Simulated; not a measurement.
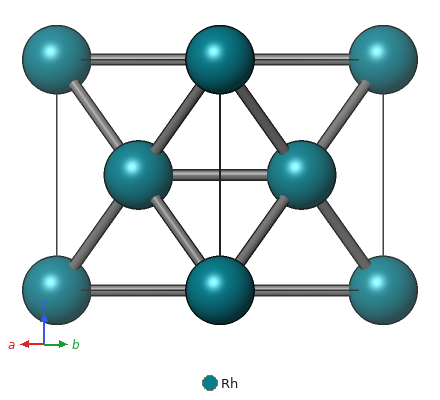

Rh (Fm-3m, No. 225): a calculation's starting geometry.

```cif
data_structure
_symmetry_space_group_name_H-M 'Fm-3m'
_symmetry_Int_Tables_number 225
_cell_length_a 3.9017
_cell_length_b 3.9017
_cell_length_c 3.9017
_cell_angle_alpha 90.000
_cell_angle_beta 90.000
_cell_angle_gamma 90.000
_cell_volume 59.40
loop_
_atom_site_label
_atom_site_type_symbol
_atom_site_symmetry_multiplicity
_atom_site_Wyckoff_symbol
_atom_site_fract_x
_atom_site_fract_y
_atom_site_fract_z
_atom_site_occupancy
Rh1 Rh 4 a 0.00000 0.00000 0.00000 1
```

What will an integrated-DPC-like image along [110] show? Simulated as the projected potential of neutral atoms (B = 0.5 Å²) blurred by a 1.05 Å probe, the thin-sample limit of integrated differential phase contrast. The display is stretched by a gamma of 0.8; percentages refer to the linear signal.

The columns repeat on a centred rectangular net of 2.76 × 3.90 Å (plane group c2mm). All columns are alike (Rh). The shortest distance between visible columns is 2.39 Å in projection. Along the beam the structure repeats every 2.76 Å (by the cell; the image doesn't show it).

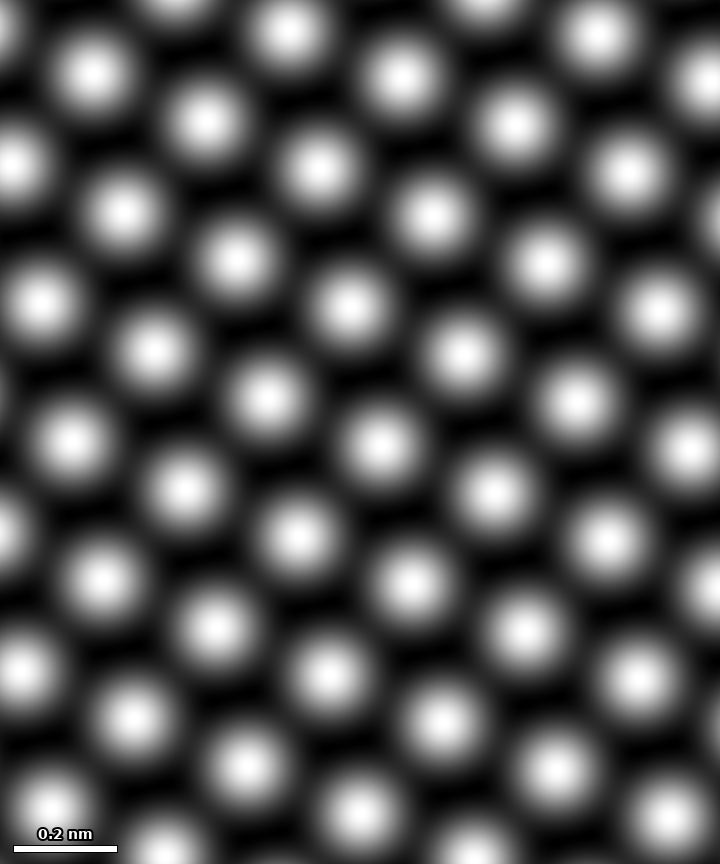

The simulated image.

A run of the calculation behind this needed 0.72 s (wall time) on 4 threads (processor not recorded). The program was a development build.
